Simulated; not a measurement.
TaN2H5OF2: molecular dynamics (part 1 of 3)

- system: TaN2H5OF2
- method: RHF/def2-SVP

It belongs to a series of runs on one base structure; here: dynamics from the start. Figures and captions count atoms from 1; the log counts them from 0 in places.

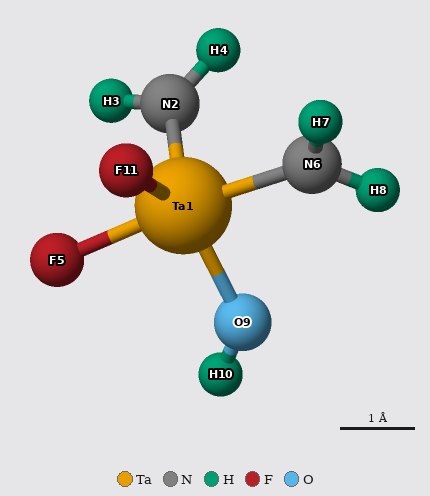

The starting structure (ball-and-stick view, seen at a tilt; atoms are numbered from 1 in the order of the input). Sticks mark near contacts.

Input:
```yaml
crystal:
  periodic: [false, false, false]
  atoms:
    - { symbol: Ta, position_ang: [0.032624, -0.068651, -0.09775] }
    - { symbol: "N", position_ang: [1.98491, 0.001938, 0.079914] }
    - { symbol: H, position_ang: [2.437966, -0.030317, 0.976243] }
    - { symbol: H, position_ang: [2.647741, 0.088213, -0.667206] }
    - { symbol: F, position_ang: [-0.16628, -0.254766, 1.809466] }
    - { symbol: "N", position_ang: [-0.096388, 0.02954, -2.08395] }
    - { symbol: H, position_ang: [-0.189461, -0.761906, -2.696832] }
    - { symbol: H, position_ang: [-0.207176, 0.879359, -2.609546] }
    - { symbol: O, position_ang: [-0.769898, 1.652162, 0.039179] }
    - { symbol: H, position_ang: [-0.948378, 2.238575, 0.757852] }
    - { symbol: F, position_ang: [-0.646561, -1.832446, -0.23397] }
basis:
  gaussian: { orbitals: def2-SVP }
hamiltonian:
  xc: hf
md:
  timestep: 0.5
  n_steps: 500
  ensemble: nve
  temperature: 500.0
  initial_velocities: maxwell_boltzmann
  seed: 645151
```

Run on 4 threads of Arm Neoverse V2, 24 GiB of memory available, shared host.

Launched with:
```bash
dft run input.yaml --threads 4 --pin off --max-ram 5120MiB --backend cpu --events-out ev --progress --plain --runs-dir out
```

Output:
```
Engine: dft, aarch64-unknown-linux-gnu
Functional definition: HF
  exchange = exact_x
  correlation = 0
1360 factors; integrals over basis functions are off by at most 3.4e-4 eV
mean field evaluation 1: about -12015.3035 eV, gradient 6.8e1 eV
mean field evaluation 2: about -12015.4759 eV, gradient 6.8e1 eV
mean field evaluation 4: about -12024.0594 eV, gradient 4.2e0 eV
mean field evaluation 8: about -12024.1471 eV, gradient 3.2e-1 eV
mean field -12024.14756855 eV, -441.8792728843 hartree, gradient 1.9e-5 eV, S^2 0.000000; 0 other end points of the search recorded, 0 dependent functions left out
the calculation of the forces begins
reference -12024.14756855 eV, -441.8792728843 hartree; 29, 29 occupied and 98, 98 virtual orbitals, 1360 factors
md step     0: t =     0.00 fs  T =   500.0 K  F+E_penalty+E_count = -12024.14756855 eV  E_kin = 0.581670 eV  conserved = -12023.56589856 eV  (37 SCF iters)
these checks for a lower state are left out or cut short: starts, cluster_reference, orbital_swaps, neighbouring_geometries, increment
1360 factors; integrals over basis functions are off by at most 3.4e-4 eV
mean field evaluation 16: about -12023.8020 eV, gradient 5.4e0 eV
mean field -12024.13030365 eV, -441.8786384109 hartree, gradient 1.3e-5 eV, S^2 0.000000; 0 other end points of the search recorded, 0 dependent functions left out
the calculation of the forces begins
reference -12024.13030365 eV, -441.8786384109 hartree; 29, 29 occupied and 98, 98 virtual orbitals, 1360 factors
md step     1: t =     0.50 fs  T =   485.8 K  F+E_penalty+E_count = -12024.13030365 eV  E_kin = 0.565119 eV  conserved = -12023.56518442 eV  (40 SCF iters)
[... from here on the SCF iterations and repeated set-up lines of each step are left out, up to the last step ...]
md step     2: t =     1.00 fs  T =   450.7 K  F+E_penalty+E_count = -12024.08823697 eV  E_kin = 0.524339 eV  conserved = -12023.56389840 eV  (41 SCF iters)
md step     3: t =     1.50 fs  T =   411.1 K  F+E_penalty+E_count = -12024.04098666 eV  E_kin = 0.478295 eV  conserved = -12023.56269209 eV  (42 SCF iters)
md step     4: t =     2.00 fs  T =   382.9 K  F+E_penalty+E_count = -12024.00742040 eV  E_kin = 0.445405 eV  conserved = -12023.56201582 eV  (42 SCF iters)
md step     5: t =     2.50 fs  T =   374.9 K  F+E_penalty+E_count = -12023.99824670 eV  E_kin = 0.436166 eV  conserved = -12023.56208043 eV  (42 SCF iters)
md step     6: t =     3.00 fs  T =   386.5 K  F+E_penalty+E_count = -12024.01247350 eV  E_kin = 0.449606 eV  conserved = -12023.56286721 eV  (42 SCF iters)
md step     7: t =     3.50 fs  T =   407.1 K  F+E_penalty+E_count = -12024.03776404 eV  E_kin = 0.473650 eV  conserved = -12023.56411404 eV  (40 SCF iters)
md step     8: t =     4.00 fs  T =   420.8 K  F+E_penalty+E_count = -12024.05487896 eV  E_kin = 0.489588 eV  conserved = -12023.56529062 eV  (41 SCF iters)
md step     9: t =     4.50 fs  T =   413.1 K  F+E_penalty+E_count = -12024.04628425 eV  E_kin = 0.480594 eV  conserved = -12023.56569015 eV  (41 SCF iters)
md step    10: t =     5.00 fs  T =   380.0 K  F+E_penalty+E_count = -12024.00695721 eV  E_kin = 0.442120 eV  conserved = -12023.56483682 eV  (41 SCF iters)
md step    11: t =     5.50 fs  T =   333.3 K  F+E_penalty+E_count = -12023.95088004 eV  E_kin = 0.387770 eV  conserved = -12023.56311030 eV  (41 SCF iters)
md step    12: t =     6.00 fs  T =   294.6 K  F+E_penalty+E_count = -12023.90451234 eV  E_kin = 0.342721 eV  conserved = -12023.56179104 eV  (42 SCF iters)
md step    13: t =     6.50 fs  T =   280.1 K  F+E_penalty+E_count = -12023.88772964 eV  E_kin = 0.325807 eV  conserved = -12023.56192247 eV  (41 SCF iters)
md step    14: t =     7.00 fs  T =   288.4 K  F+E_penalty+E_count = -12023.89869309 eV  E_kin = 0.335475 eV  conserved = -12023.56321795 eV  (42 SCF iters)
md step    15: t =     7.50 fs  T =   303.6 K  F+E_penalty+E_count = -12023.91771276 eV  E_kin = 0.353167 eV  conserved = -12023.56454560 eV  (41 SCF iters)
md step    16: t =     8.00 fs  T =   308.3 K  F+E_penalty+E_count = -12023.92377434 eV  E_kin = 0.358668 eV  conserved = -12023.56510653 eV  (41 SCF iters)
md step    17: t =     8.50 fs  T =   294.2 K  F+E_penalty+E_count = -12023.90711614 eV  E_kin = 0.342302 eV  conserved = -12023.56481438 eV  (41 SCF iters)
md step    18: t =     9.00 fs  T =   264.2 K  F+E_penalty+E_count = -12023.87134860 eV  E_kin = 0.307357 eV  conserved = -12023.56399121 eV  (38 SCF iters)
md step    19: t =     9.50 fs  T =   228.5 K  F+E_penalty+E_count = -12023.82881910 eV  E_kin = 0.265766 eV  conserved = -12023.56305267 eV  (42 SCF iters)
md step    20: t =    10.00 fs  T =   199.1 K  F+E_penalty+E_count = -12023.79402626 eV  E_kin = 0.231655 eV  conserved = -12023.56237164 eV  (42 SCF iters)
md step    21: t =    10.50 fs  T =   185.1 K  F+E_penalty+E_count = -12023.77755517 eV  E_kin = 0.215336 eV  conserved = -12023.56221883 eV  (42 SCF iters)
md step    22: t =    11.00 fs  T =   188.3 K  F+E_penalty+E_count = -12023.78172963 eV  E_kin = 0.219033 eV  conserved = -12023.56269694 eV  (42 SCF iters)
md step    23: t =    11.50 fs  T =   202.4 K  F+E_penalty+E_count = -12023.79913072 eV  E_kin = 0.235478 eV  conserved = -12023.56365262 eV  (41 SCF iters)
md step    24: t =    12.00 fs  T =   215.5 K  F+E_penalty+E_count = -12023.81529255 eV  E_kin = 0.250670 eV  conserved = -12023.56462214 eV  (41 SCF iters)
md step    25: t =    12.50 fs  T =   215.9 K  F+E_penalty+E_count = -12023.81611099 eV  E_kin = 0.251151 eV  conserved = -12023.56495992 eV  (41 SCF iters)
md step    26: t =    13.00 fs  T =   200.5 K  F+E_penalty+E_count = -12023.79751793 eV  E_kin = 0.233217 eV  conserved = -12023.56430060 eV  (41 SCF iters)
md step    27: t =    13.50 fs  T =   178.1 K  F+E_penalty+E_count = -12023.77030550 eV  E_kin = 0.207204 eV  conserved = -12023.56310182 eV  (41 SCF iters)
md step    28: t =    14.00 fs  T =   163.7 K  F+E_penalty+E_count = -12023.75281615 eV  E_kin = 0.190394 eV  conserved = -12023.56242176 eV  (41 SCF iters)
md step    29: t =    14.50 fs  T =   165.7 K  F+E_penalty+E_count = -12023.75553923 eV  E_kin = 0.192767 eV  conserved = -12023.56277187 eV  (41 SCF iters)
md step    30: t =    15.00 fs  T =   180.5 K  F+E_penalty+E_count = -12023.77363028 eV  E_kin = 0.210041 eV  conserved = -12023.56358953 eV  (41 SCF iters)
md step    31: t =    15.50 fs  T =   198.1 K  F+E_penalty+E_count = -12023.79457210 eV  E_kin = 0.230461 eV  conserved = -12023.56411102 eV  (41 SCF iters)
md step    32: t =    16.00 fs  T =   210.8 K  F+E_penalty+E_count = -12023.80942045 eV  E_kin = 0.245262 eV  conserved = -12023.56415867 eV  (41 SCF iters)
md step    33: t =    16.50 fs  T =   216.9 K  F+E_penalty+E_count = -12023.81629940 eV  E_kin = 0.252353 eV  conserved = -12023.56394615 eV  (41 SCF iters)
md step    34: t =    17.00 fs  T =   218.5 K  F+E_penalty+E_count = -12023.81784175 eV  E_kin = 0.254192 eV  conserved = -12023.56365006 eV  (41 SCF iters)
md step    35: t =    17.50 fs  T =   219.3 K  F+E_penalty+E_count = -12023.81846065 eV  E_kin = 0.255123 eV  conserved = -12023.56333791 eV  (42 SCF iters)
md step    36: t =    18.00 fs  T =   223.4 K  F+E_penalty+E_count = -12023.82295781 eV  E_kin = 0.259864 eV  conserved = -12023.56309408 eV  (42 SCF iters)
md step    37: t =    18.50 fs  T =   233.7 K  F+E_penalty+E_count = -12023.83498999 eV  E_kin = 0.271921 eV  conserved = -12023.56306890 eV  (38 SCF iters)
md step    38: t =    19.00 fs  T =   250.5 K  F+E_penalty+E_count = -12023.85477654 eV  E_kin = 0.291392 eV  conserved = -12023.56338474 eV  (42 SCF iters)
md step    39: t =    19.50 fs  T =   269.5 K  F+E_penalty+E_count = -12023.87745230 eV  E_kin = 0.313480 eV  conserved = -12023.56397275 eV  (41 SCF iters)
md step    40: t =    20.00 fs  T =   283.6 K  F+E_penalty+E_count = -12023.89443422 eV  E_kin = 0.329959 eV  conserved = -12023.56447503 eV  (41 SCF iters)
md step    41: t =    20.50 fs  T =   287.6 K  F+E_penalty+E_count = -12023.89898001 eV  E_kin = 0.334578 eV  conserved = -12023.56440243 eV  (40 SCF iters)
md step    42: t =    21.00 fs  T =   283.3 K  F+E_penalty+E_count = -12023.89316710 eV  E_kin = 0.329532 eV  conserved = -12023.56363557 eV  (40 SCF iters)
md step    43: t =    21.50 fs  T =   280.3 K  F+E_penalty+E_count = -12023.88891666 eV  E_kin = 0.326081 eV  conserved = -12023.56283546 eV  (40 SCF iters)
md step    44: t =    22.00 fs  T =   288.0 K  F+E_penalty+E_count = -12023.89796225 eV  E_kin = 0.335042 eV  conserved = -12023.56292073 eV  (39 SCF iters)
md step    45: t =    22.50 fs  T =   305.1 K  F+E_penalty+E_count = -12023.91886249 eV  E_kin = 0.354962 eV  conserved = -12023.56390077 eV  (40 SCF iters)
md step    46: t =    23.00 fs  T =   320.0 K  F+E_penalty+E_count = -12023.93699836 eV  E_kin = 0.372212 eV  conserved = -12023.56478625 eV  (40 SCF iters)
md step    47: t =    23.50 fs  T =   321.4 K  F+E_penalty+E_count = -12023.93863181 eV  E_kin = 0.373839 eV  conserved = -12023.56479233 eV  (40 SCF iters)
md step    48: t =    24.00 fs  T =   308.2 K  F+E_penalty+E_count = -12023.92260510 eV  E_kin = 0.358543 eV  conserved = -12023.56406249 eV  (40 SCF iters)
md step    49: t =    24.50 fs  T =   288.6 K  F+E_penalty+E_count = -12023.89898149 eV  E_kin = 0.335734 eV  conserved = -12023.56324789 eV  (40 SCF iters)
md step    50: t =    25.00 fs  T =   272.5 K  F+E_penalty+E_count = -12023.87978672 eV  E_kin = 0.316960 eV  conserved = -12023.56282631 eV  (42 SCF iters)
md step    51: t =    25.50 fs  T =   265.4 K  F+E_penalty+E_count = -12023.87163830 eV  E_kin = 0.308774 eV  conserved = -12023.56286442 eV  (42 SCF iters)
md step    52: t =    26.00 fs  T =   267.4 K  F+E_penalty+E_count = -12023.87424136 eV  E_kin = 0.311052 eV  conserved = -12023.56318962 eV  (42 SCF iters)
md step    53: t =    26.50 fs  T =   274.2 K  F+E_penalty+E_count = -12023.88266452 eV  E_kin = 0.319031 eV  conserved = -12023.56363313 eV  (42 SCF iters)
md step    54: t =    27.00 fs  T =   280.1 K  F+E_penalty+E_count = -12023.88993960 eV  E_kin = 0.325832 eV  conserved = -12023.56410740 eV  (42 SCF iters)
md step    55: t =    27.50 fs  T =   278.7 K  F+E_penalty+E_count = -12023.88874796 eV  E_kin = 0.324245 eV  conserved = -12023.56450322 eV  (41 SCF iters)
md step    56: t =    28.00 fs  T =   265.6 K  F+E_penalty+E_count = -12023.87351149 eV  E_kin = 0.308945 eV  conserved = -12023.56456655 eV  (64 SCF iters)
md step    57: t =    28.50 fs  T =   241.0 K  F+E_penalty+E_count = -12023.84435139 eV  E_kin = 0.280346 eV  conserved = -12023.56400587 eV  (41 SCF iters)
md step    58: t =    29.00 fs  T =   213.2 K  F+E_penalty+E_count = -12023.81093612 eV  E_kin = 0.248004 eV  conserved = -12023.56293172 eV  (42 SCF iters)
md step    59: t =    29.50 fs  T =   195.8 K  F+E_penalty+E_count = -12023.78994765 eV  E_kin = 0.227797 eV  conserved = -12023.56215109 eV  (42 SCF iters)
md step    60: t =    30.00 fs  T =   198.0 K  F+E_penalty+E_count = -12023.79287296 eV  E_kin = 0.230338 eV  conserved = -12023.56253505 eV  (42 SCF iters)
md step    61: t =    30.50 fs  T =   214.7 K  F+E_penalty+E_count = -12023.81370141 eV  E_kin = 0.249783 eV  conserved = -12023.56391825 eV  (42 SCF iters)
md step    62: t =    31.00 fs  T =   229.0 K  F+E_penalty+E_count = -12023.83153233 eV  E_kin = 0.266373 eV  conserved = -12023.56515946 eV  (41 SCF iters)
md step    63: t =    31.50 fs  T =   225.0 K  F+E_penalty+E_count = -12023.82713575 eV  E_kin = 0.261794 eV  conserved = -12023.56534145 eV  (41 SCF iters)
md step    64: t =    32.00 fs  T =   199.7 K  F+E_penalty+E_count = -12023.79683422 eV  E_kin = 0.232360 eV  conserved = -12023.56447382 eV  (41 SCF iters)
md step    65: t =    32.50 fs  T =   163.2 K  F+E_penalty+E_count = -12023.75303336 eV  E_kin = 0.189825 eV  conserved = -12023.56320869 eV  (41 SCF iters)
md step    66: t =    33.00 fs  T =   131.1 K  F+E_penalty+E_count = -12023.71472010 eV  E_kin = 0.152460 eV  conserved = -12023.56226054 eV  (42 SCF iters)
md step    67: t =    33.50 fs  T =   115.6 K  F+E_penalty+E_count = -12023.69648093 eV  E_kin = 0.134457 eV  conserved = -12023.56202410 eV  (42 SCF iters)
md step    68: t =    34.00 fs  T =   120.1 K  F+E_penalty+E_count = -12023.70214177 eV  E_kin = 0.139659 eV  conserved = -12023.56248248 eV  (42 SCF iters)
md step    69: t =    34.50 fs  T =   138.7 K  F+E_penalty+E_count = -12023.72471404 eV  E_kin = 0.161369 eV  conserved = -12023.56334519 eV  (42 SCF iters)
md step    70: t =    35.00 fs  T =   160.3 K  F+E_penalty+E_count = -12023.75076282 eV  E_kin = 0.186511 eV  conserved = -12023.56425186 eV  (42 SCF iters)
md step    71: t =    35.50 fs  T =   173.1 K  F+E_penalty+E_count = -12023.76619527 eV  E_kin = 0.201325 eV  conserved = -12023.56487056 eV  (41 SCF iters)
md step    72: t =    36.00 fs  T =   169.3 K  F+E_penalty+E_count = -12023.76180252 eV  E_kin = 0.196913 eV  conserved = -12023.56488931 eV  (41 SCF iters)
md step    73: t =    36.50 fs  T =   149.7 K  F+E_penalty+E_count = -12023.73822617 eV  E_kin = 0.174122 eV  conserved = -12023.56410442 eV  (41 SCF iters)
md step    74: t =    37.00 fs  T =   125.3 K  F+E_penalty+E_count = -12023.70857335 eV  E_kin = 0.145816 eV  conserved = -12023.56275737 eV  (42 SCF iters)
md step    75: t =    37.50 fs  T =   113.6 K  F+E_penalty+E_count = -12023.69388726 eV  E_kin = 0.132144 eV  conserved = -12023.56174344 eV  (42 SCF iters)
md step    76: t =    38.00 fs  T =   126.8 K  F+E_penalty+E_count = -12023.70944312 eV  E_kin = 0.147456 eV  conserved = -12023.56198667 eV  (42 SCF iters)
md step    77: t =    38.50 fs  T =   161.7 K  F+E_penalty+E_count = -12023.75145204 eV  E_kin = 0.188064 eV  conserved = -12023.56338769 eV  (42 SCF iters)
md step    78: t =    39.00 fs  T =   200.9 K  F+E_penalty+E_count = -12023.79862821 eV  E_kin = 0.233770 eV  conserved = -12023.56485861 eV  (41 SCF iters)
md step    79: t =    39.50 fs  T =   225.7 K  F+E_penalty+E_count = -12023.82804978 eV  E_kin = 0.262609 eV  conserved = -12023.56544081 eV  (41 SCF iters)
md step    80: t =    40.00 fs  T =   227.6 K  F+E_penalty+E_count = -12023.82980460 eV  E_kin = 0.264829 eV  conserved = -12023.56497526 eV  (41 SCF iters)
md step    81: t =    40.50 fs  T =   211.7 K  F+E_penalty+E_count = -12023.81016133 eV  E_kin = 0.246274 eV  conserved = -12023.56388749 eV  (41 SCF iters)
md step    82: t =    41.00 fs  T =   191.4 K  F+E_penalty+E_count = -12023.78546738 eV  E_kin = 0.222703 eV  conserved = -12023.56276440 eV  (42 SCF iters)
md step    83: t =    41.50 fs  T =   181.3 K  F+E_penalty+E_count = -12023.77299159 eV  E_kin = 0.210889 eV  conserved = -12023.56210274 eV  (42 SCF iters)
md step    84: t =    42.00 fs  T =   189.8 K  F+E_penalty+E_count = -12023.78297041 eV  E_kin = 0.220797 eV  conserved = -12023.56217313 eV  (42 SCF iters)
md step    85: t =    42.50 fs  T =   216.0 K  F+E_penalty+E_count = -12023.81426843 eV  E_kin = 0.251327 eV  conserved = -12023.56294184 eV  (42 SCF iters)
md step    86: t =    43.00 fs  T =   250.0 K  F+E_penalty+E_count = -12023.85490665 eV  E_kin = 0.290817 eV  conserved = -12023.56408958 eV  (42 SCF iters)
md step    87: t =    43.50 fs  T =   276.8 K  F+E_penalty+E_count = -12023.88717305 eV  E_kin = 0.322060 eV  conserved = -12023.56511303 eV  (64 SCF iters)
md step    88: t =    44.00 fs  T =   283.9 K  F+E_penalty+E_count = -12023.89568431 eV  E_kin = 0.330221 eV  conserved = -12023.56546326 eV  (41 SCF iters)
md step    89: t =    44.50 fs  T =   267.5 K  F+E_penalty+E_count = -12023.87595971 eV  E_kin = 0.311183 eV  conserved = -12023.56477693 eV  (40 SCF iters)
md step    90: t =    45.00 fs  T =   237.5 K  F+E_penalty+E_count = -12023.83954628 eV  E_kin = 0.276276 eV  conserved = -12023.56327024 eV  (40 SCF iters)
md step    91: t =    45.50 fs  T =   213.2 K  F+E_penalty+E_count = -12023.80994723 eV  E_kin = 0.248017 eV  conserved = -12023.56192979 eV  (42 SCF iters)
md step    92: t =    46.00 fs  T =   211.2 K  F+E_penalty+E_count = -12023.80753399 eV  E_kin = 0.245701 eV  conserved = -12023.56183310 eV  (42 SCF iters)
md step    93: t =    46.50 fs  T =   232.8 K  F+E_penalty+E_count = -12023.83387857 eV  E_kin = 0.270861 eV  conserved = -12023.56301720 eV  (42 SCF iters)
md step    94: t =    47.00 fs  T =   263.7 K  F+E_penalty+E_count = -12023.87117472 eV  E_kin = 0.306719 eV  conserved = -12023.56445605 eV  (41 SCF iters)
md step    95: t =    47.50 fs  T =   285.3 K  F+E_penalty+E_count = -12023.89705052 eV  E_kin = 0.331861 eV  conserved = -12023.56518929 eV  (41 SCF iters)
md step    96: t =    48.00 fs  T =   287.3 K  F+E_penalty+E_count = -12023.89920536 eV  E_kin = 0.334192 eV  conserved = -12023.56501355 eV  (41 SCF iters)
md step    97: t =    48.50 fs  T =   270.9 K  F+E_penalty+E_count = -12023.87937170 eV  E_kin = 0.315127 eV  conserved = -12023.56424421 eV  (41 SCF iters)
md step    98: t =    49.00 fs  T =   245.6 K  F+E_penalty+E_count = -12023.84903924 eV  E_kin = 0.285748 eV  conserved = -12023.56329146 eV  (41 SCF iters)
md step    99: t =    49.50 fs  T =   223.9 K  F+E_penalty+E_count = -12023.82300239 eV  E_kin = 0.260494 eV  conserved = -12023.56250822 eV  (42 SCF iters)
md step   100: t =    50.00 fs  T =   216.0 K  F+E_penalty+E_count = -12023.81348273 eV  E_kin = 0.251289 eV  conserved = -12023.56219420 eV  (42 SCF iters)
md step   101: t =    50.50 fs  T =   225.8 K  F+E_penalty+E_count = -12023.82524336 eV  E_kin = 0.262698 eV  conserved = -12023.56254525 eV  (42 SCF iters)
md step   102: t =    51.00 fs  T =   248.5 K  F+E_penalty+E_count = -12023.85265869 eV  E_kin = 0.289147 eV  conserved = -12023.56351184 eV  (41 SCF iters)
md step   103: t =    51.50 fs  T =   271.7 K  F+E_penalty+E_count = -12023.88080717 eV  E_kin = 0.316116 eV  conserved = -12023.56469150 eV  (41 SCF iters)
md step   104: t =    52.00 fs  T =   280.7 K  F+E_penalty+E_count = -12023.89200107 eV  E_kin = 0.326599 eV  conserved = -12023.56540211 eV  (40 SCF iters)
md step   105: t =    52.50 fs  T =   267.6 K  F+E_penalty+E_count = -12023.87629668 eV  E_kin = 0.311260 eV  conserved = -12023.56503631 eV  (40 SCF iters)
md step   106: t =    53.00 fs  T =   237.8 K  F+E_penalty+E_count = -12023.84024852 eV  E_kin = 0.276602 eV  conserved = -12023.56364650 eV  (40 SCF iters)
md step   107: t =    53.50 fs  T =   209.0 K  F+E_penalty+E_count = -12023.80535599 eV  E_kin = 0.243129 eV  conserved = -12023.56222662 eV  (40 SCF iters)
md step   108: t =    54.00 fs  T =   198.6 K  F+E_penalty+E_count = -12023.79302439 eV  E_kin = 0.231073 eV  conserved = -12023.56195176 eV  (42 SCF iters)
md step   109: t =    54.50 fs  T =   210.3 K  F+E_penalty+E_count = -12023.80754339 eV  E_kin = 0.244616 eV  conserved = -12023.56292754 eV  (42 SCF iters)
md step   110: t =    55.00 fs  T =   232.3 K  F+E_penalty+E_count = -12023.83439869 eV  E_kin = 0.270233 eV  conserved = -12023.56416558 eV  (40 SCF iters)
md step   111: t =    55.50 fs  T =   248.9 K  F+E_penalty+E_count = -12023.85436753 eV  E_kin = 0.289606 eV  conserved = -12023.56476135 eV  (40 SCF iters)
md step   112: t =    56.00 fs  T =   251.6 K  F+E_penalty+E_count = -12023.85724277 eV  E_kin = 0.292665 eV  conserved = -12023.56457819 eV  (40 SCF iters)
```

The run behind this (11 atoms in its input) needed 10 min (wall time) on 4 threads of Arm Neoverse V2. The machine was shared, so the time is rough. The program was a development build.
